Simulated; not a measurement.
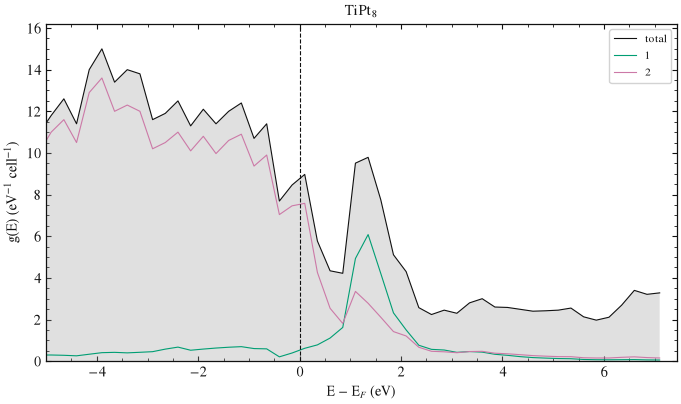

Density of states. Energies are counted from the Fermi level. The partial curves are projected on Löwdin-orthogonalised atomic shells.

The material is TiPt8 (defect cell), 9 atoms in the cell.

Method: DFT with BLYP, PAW plane waves, no spin polarisation, 5×3×3 k mesh, 420 eV cutoff, Fermi-Dirac smearing of 0.026 eV.

Assign each number in the legend. The candidates: Pt 5d, Ti 3d.

1 is Ti 3d; 2 is Pt 5d.

What is the density of states at the Fermi level?

It is a metal. The density of states at the Fermi level is about 8.7 per eV and cell (mean within 0.25 eV), or 0.97 per atom.

The atoms aren't at rest in this cell (largest force 3.1 eV/Å), so the relaxed material can differ. Spin-orbit coupling is left out, which matters for Pt.

Cost: the run behind this (9 atoms in its input) needed 2 min on 2 threads (processor not recorded). The program was a development build.
